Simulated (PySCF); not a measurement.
# CH7GaSi: NMR shifts at several levels of theory, part 2 of 2

PySCF 2.14.0. Atoms count from 0. The steps go on from the part before.

### Step 6. Shielding tensors: PBE0/cc-pVDZ

What the job is given:

```
{"job": {"kind": "nmr", "xc": "PBE0", "basis": "cc-pVDZ", "pop": true}, "charge": 0, "multiplicity": 1}
Si    -1.351609     0.421560    -0.285335
C      0.089694    -0.777507    -0.173990
Ga     1.742627     0.045827     0.506570
H     -2.583170    -0.233484    -0.828495
H     -1.679337     0.975197     1.066573
H     -1.013654     1.575201    -1.178498
H      0.271005    -1.190233    -1.180305
H     -0.211011    -1.600397     0.496163
H      1.987736     0.130808     2.057901
H      2.797998     0.631123    -0.501886
```

Method: GIAO PBE0/cc-pVDZ NMR shielding, non-relativistic, gas phase.

Standard output:

```text
coarse grid: 36312 points
cycle   1  E = -2256.1358911961  dE = -5.955e-01  |g| = 3.612e-01  |ddm| = 5.437e+00
cycle   2  E = -2256.1191787942  dE =  1.671e-02  |g| = 4.231e-01  |ddm| = 1.605e+00
cycle   3  E = -2256.1693815426  dE = -5.020e-02  |g| = 4.939e-02  |ddm| = 8.448e-01
cycle   4  E = -2256.1701715659  dE = -7.900e-04  |g| = 9.210e-03  |ddm| = 1.318e-01
cycle   5  E = -2256.1701931601  dE = -2.159e-05  |g| = 1.673e-03  |ddm| = 3.616e-02
cycle   6  E = -2256.1701942155  dE = -1.055e-06  |g| = 2.875e-04  |ddm| = 5.852e-03
final grid: 74032 points
cycle   7  E = -2256.1701978702  dE = -2.910e-08  |g| = 2.171e-04  |ddm| = 1.965e-03
cycle   8  E = -2256.1701978771  dE = -6.885e-09  |g| = 1.748e-04  |ddm| = 1.248e-03
cycle   9  E = -2256.1701978881  dE = -1.103e-08  |g| = 1.019e-05  |ddm| = 5.739e-04
cycle  10  E = -2256.1701978881  dE = -2.547e-11  |g| = 2.212e-06  |ddm| = 2.970e-05
converged SCF energy = -2256.1701978881

GIAO shielding tensors (ppm)
atom      isotropic    diamagn.    paramagn.     s11        s22        s33       span
  0 Si     489.837     881.329    -391.492    470.276    473.048    526.187     55.911
  1 C      194.808     240.325     -45.517    170.954    196.493    216.978     46.025
  2 Ga    1359.078    2638.564   -1279.485   1133.624   1311.276   1632.335    498.710
  3 H       27.097      28.581      -1.484     23.908     24.596     32.786      8.879
  4 H       27.345      29.427      -2.083     23.851     25.689     32.494      8.643
  5 H       27.388      29.433      -2.045     23.863     25.746     32.555      8.693
  6 H       30.606      28.365       2.241     26.055     28.241     37.523     11.468
  7 H       30.697      28.333       2.363     26.218     28.189     37.683     11.465
  8 H       24.805      28.188      -3.383     19.232     21.153     34.031     14.799
  9 H       24.782      28.142      -3.360     19.205     21.091     34.049     14.844
```

Run time: 6.9 s. Hardware: 1 thread of Arm Neoverse V2, shared host; peak memory 0.51 GiB.

Key values: δ C1 1.9, Si0 -71.2, Ga2 533, H8 6.50, H3 4.01 ppm (means over like atoms).

### Step 7. NMR shieldings: PBE0/cc-pVTZ

Settings changed since step 6:

```diff
@@ -1,2 +1,2 @@
-{"job": {"kind": "nmr", "xc": "PBE0", "basis": "cc-pVDZ", "pop": true}, "charge": 0, "multiplicity": 1}
+{"job": {"kind": "nmr", "xc": "PBE0", "basis": "cc-pVTZ", "pop": true}, "charge": 0, "multiplicity": 1}
 Si    -1.351609     0.421560    -0.285335
```

Level: GIAO PBE0/cc-pVTZ NMR shielding, non-relativistic, gas phase.

Standard output:

```text
coarse grid: 36312 points
cycle   1  E = -2256.2197121214  dE = -6.169e-01  |g| = 5.354e-01  |ddm| = 7.784e+00
cycle   2  E = -2256.1903740687  dE =  2.934e-02  |g| = 6.302e-01  |ddm| = 5.176e+00
cycle   3  E = -2256.2694013091  dE = -7.903e-02  |g| = 5.999e-02  |ddm| = 3.241e+00
cycle   4  E = -2256.2703662480  dE = -9.649e-04  |g| = 2.391e-02  |ddm| = 2.379e-01
cycle   5  E = -2256.2704749692  dE = -1.087e-04  |g| = 3.270e-03  |ddm| = 1.078e-01
cycle   6  E = -2256.2704774559  dE = -2.487e-06  |g| = 5.743e-04  |ddm| = 1.159e-02
final grid: 74032 points
cycle   7  E = -2256.2704613227  dE = -6.582e-08  |g| = 4.996e-04  |ddm| = 4.218e-03
cycle   8  E = -2256.2704613351  dE = -1.237e-08  |g| = 4.823e-04  |ddm| = 3.480e-03
cycle   9  E = -2256.2704613971  dE = -6.201e-08  |g| = 6.550e-05  |ddm| = 2.092e-03
cycle  10  E = -2256.2704613978  dE = -7.249e-10  |g| = 7.260e-06  |ddm| = 2.811e-04
converged SCF energy = -2256.2704613978

GIAO shielding tensors (ppm)
atom      isotropic    diamagn.    paramagn.     s11        s22        s33       span
  0 Si     433.051     885.337    -452.287    409.115    413.256    476.780     67.665
  1 C      186.760     234.714     -47.954    163.006    187.168    210.105     47.099
  2 Ga    1242.127    2637.818   -1395.690   1017.444   1202.451   1506.487    489.043
  3 H       27.038      28.358      -1.319     24.028     24.619     32.467      8.439
  4 H       27.259      29.304      -2.046     23.908     25.682     32.187      8.279
  5 H       27.301      29.313      -2.012     23.923     25.728     32.253      8.330
  6 H       30.606      27.691       2.915     26.176     28.240     37.403     11.227
  7 H       30.705      27.674       3.031     26.364     28.179     37.571     11.206
  8 H       24.992      28.056      -3.065     19.717     21.316     33.942     14.224
  9 H       24.968      27.998      -3.030     19.689     21.257     33.957     14.267
```

It took 19 s on 1 thread of Arm Neoverse V2, shared host; peak memory 1 GiB.

In short: δ C1 0.5, Si0 -73.1, Ga2 560, H8 6.31, H3 4.09 ppm (means over like atoms).

### Step 8. Nuclear shieldings: PBE0/aug-cc-pVDZ

Settings changed since step 7:

```diff
@@ -1,2 +1,2 @@
-{"job": {"kind": "nmr", "xc": "PBE0", "basis": "cc-pVTZ", "pop": true}, "charge": 0, "multiplicity": 1}
+{"job": {"kind": "nmr", "xc": "PBE0", "basis": "aug-cc-pVDZ", "pop": true}, "charge": 0, "multiplicity": 1}
 Si    -1.351609     0.421560    -0.285335
```

Level: GIAO PBE0/aug-cc-pVDZ NMR shielding, non-relativistic, gas phase.

Standard output:

```text
coarse grid: 36312 points
cycle   1  E = -2256.1383643962  dE = -5.986e-01  |g| = 3.755e-01  |ddm| = 6.267e+00
cycle   2  E = -2256.1195927387  dE =  1.877e-02  |g| = 4.410e-01  |ddm| = 1.991e+00
cycle   3  E = -2256.1733651002  dE = -5.377e-02  |g| = 5.319e-02  |ddm| = 1.039e+00
cycle   4  E = -2256.1742604275  dE = -8.953e-04  |g| = 1.050e-02  |ddm| = 1.826e-01
cycle   5  E = -2256.1742854335  dE = -2.501e-05  |g| = 1.848e-03  |ddm| = 4.456e-02
cycle   6  E = -2256.1742866950  dE = -1.262e-06  |g| = 3.472e-04  |ddm| = 6.955e-03
final grid: 74032 points
cycle   7  E = -2256.1742908172  dE = -5.857e-08  |g| = 2.735e-04  |ddm| = 6.192e-03
cycle   8  E = -2256.1742908269  dE = -9.756e-09  |g| = 2.280e-04  |ddm| = 1.569e-03
cycle   9  E = -2256.1742908455  dE = -1.861e-08  |g| = 1.364e-05  |ddm| = 7.334e-04
cycle  10  E = -2256.1742908456  dE = -3.865e-11  |g| = 2.208e-06  |ddm| = 5.883e-05
converged SCF energy = -2256.1742908456

GIAO shielding tensors (ppm)
atom      isotropic    diamagn.    paramagn.     s11        s22        s33       span
  0 Si     495.464     892.770    -397.307    475.476    478.241    532.673     57.197
  1 C      193.336     213.564     -20.228    169.853    194.914    215.241     45.387
  2 Ga    1346.060    2640.303   -1294.243   1112.621   1305.394   1620.166    507.544
  3 H       27.058      27.846      -0.789     23.947     24.571     32.654      8.707
  4 H       27.307      28.880      -1.572     23.887     25.659     32.377      8.490
  5 H       27.348      28.913      -1.565     23.895     25.710     32.439      8.544
  6 H       30.676      30.680      -0.004     26.274     28.372     37.383     11.109
  7 H       30.773      30.563       0.209     26.452     28.315     37.551     11.099
  8 H       24.789      27.950      -3.162     19.359     21.118     33.889     14.529
  9 H       24.765      27.916      -3.150     19.331     21.057     33.907     14.576
```

Run time: 12 s. Hardware: 1 thread of Arm Neoverse V2, shared host; peak memory 0.77 GiB.

In short: δ C1 1.8, Si0 -78.7, Ga2 529, H8 6.62, H3 4.16 ppm (means over like atoms).

### Step 9. NMR shieldings: PBE0/pcSseg-0

Settings changed since step 8:

```diff
@@ -1,2 +1,2 @@
-{"job": {"kind": "nmr", "xc": "PBE0", "basis": "aug-cc-pVDZ", "pop": true}, "charge": 0, "multiplicity": 1}
+{"job": {"kind": "nmr", "xc": "PBE0", "basis": "pcSseg-0", "pop": true}, "charge": 0, "multiplicity": 1}
 Si    -1.351609     0.421560    -0.285335
```

Level: GIAO PBE0/pcSseg-0 NMR shielding, non-relativistic, gas phase.

Standard output:

```text
coarse grid: 36312 points
cycle   1  E = -2253.5100614880  dE = -1.101e+00  |g| = 3.302e-01  |ddm| = 2.928e+00
cycle   2  E = -2253.4993680087  dE =  1.069e-02  |g| = 3.657e-01  |ddm| = 7.171e-01
cycle   3  E = -2253.5354788031  dE = -3.611e-02  |g| = 4.754e-02  |ddm| = 4.583e-01
cycle   4  E = -2253.5361391176  dE = -6.603e-04  |g| = 6.000e-03  |ddm| = 7.681e-02
cycle   5  E = -2253.5361489961  dE = -9.879e-06  |g| = 9.148e-04  |ddm| = 1.091e-02
final grid: 74032 points
cycle   6  E = -2253.5361329989  dE = -2.098e-07  |g| = 6.117e-04  |ddm| = 2.631e-03
cycle   7  E = -2253.5361330655  dE = -6.662e-08  |g| = 4.173e-04  |ddm| = 1.603e-03
cycle   8  E = -2253.5361331205  dE = -5.504e-08  |g| = 1.640e-05  |ddm| = 6.492e-04
cycle   9  E = -2253.5361331206  dE = -1.019e-10  |g| = 8.365e-06  |ddm| = 3.963e-05
converged SCF energy = -2253.5361331206

GIAO shielding tensors (ppm)
atom      isotropic    diamagn.    paramagn.     s11        s22        s33       span
  0 Si     468.219     878.933    -410.714    435.025    439.975    529.657     94.632
  1 C      198.985     255.844     -56.859    177.184    198.424    221.348     44.164
  2 Ga    1259.414    2628.719   -1369.305    975.065   1177.707   1625.469    650.404
  3 H       28.565      28.586      -0.020     24.863     26.180     34.653      9.789
  4 H       28.838      28.715       0.123     24.785     27.317     34.413      9.628
  5 H       28.896      28.726       0.170     24.818     27.394     34.475      9.656
  6 H       32.726      31.553       1.173     27.303     29.986     40.891     13.588
  7 H       32.818      31.524       1.293     27.405     29.971     41.076     13.671
  8 H       25.713      28.465      -2.752     19.944     22.581     34.615     14.671
  9 H       25.702      28.475      -2.773     19.913     22.536     34.656     14.743
```

It took 3.6 s on 1 thread of Arm Neoverse V2, shared host; peak memory 0.44 GiB.

Key values: δ C1 -5.5, Si0 -119.7, Ga2 655, H8 7.12, H3 4.07 ppm (means over like atoms).

### Step 10. Comparing the runs: NMR shifts

Shifts (ppm), means over like atoms, with basis size and wall time:

```tsv
run	C1	H8	H3	H6	Si0	Ga2	functions	time
PBE0/6-31G*	1.7	6.93	4.20	0.35	-48.7	526	78	5.6 s
PBE0/def2-SVP	0.4	6.42	4.08	0.53	-80.5	546	99	6.3 s
PBE0/def2-TZVP	1.4	6.45	4.32	0.57	-79.5	593	158	13 s
PBE0/cc-pVDZ	1.9	6.50	4.01	0.64	-71.2	533	94	6.9 s
PBE0/cc-pVTZ	0.5	6.31	4.09	0.64	-73.1	560	205	19 s
PBE0/aug-cc-pVDZ	1.8	6.62	4.16	0.67	-78.7	529	149	12 s
PBE0/pcSseg-0	-5.5	7.12	4.07	0.06	-119.7	655	61	3.6 s
```

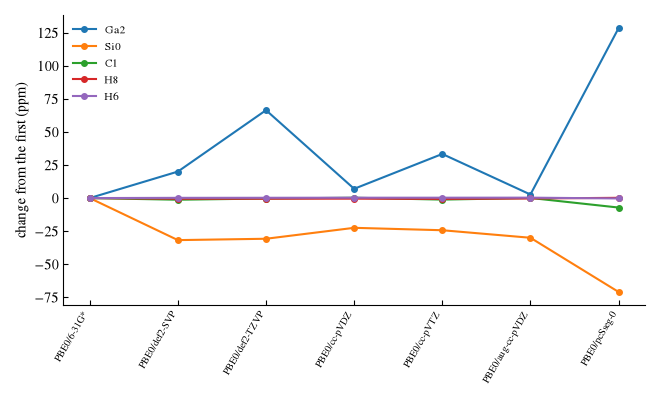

How five of the tabulated atoms move from run to run.

### Step 11. What came out

The summary covers parts 1 to 2.

```
                                                            quantity                  value
                                rotational constants (main isotopes)  18.13, 2.03, 1.94 GHz
                                13C shifts against TMS (PBE0/6-31G*)                1.7 ppm
1H shifts against TMS (PBE0/6-31G*, means over atoms taken as alike)   6.93, 4.20, 0.35 ppm
                               29Si shifts against TMS (PBE0/6-31G*)              -48.7 ppm
                             71Ga shifts against GaH4- (PBE0/6-31G*)                526 ppm
                                           range of the shift of Ga2         526 to 655 ppm
```

**Reading.** Single values in the summary come from the first run of each kind that ended normally (PBE0/6-31G*), which need not be the best level. Relaxing lowered the energy by 0.154 eV in 19 steps; the close pair that moved most is Si0–H3, from 1.451 to 1.497 Å. At PBE0/6-31G*: The largest span, 420 ppm, is at Ga2, where the paramagnetic term is -1288 ppm. In ppm, Ga2 moves most: its shift spreads over 128 ppm, from 526 (PBE0/6-31G*) to 655 (PBE0/pcSseg-0). Spin-orbit coupling is left out, which matters for shieldings and couplings at and beside the heavy atoms.
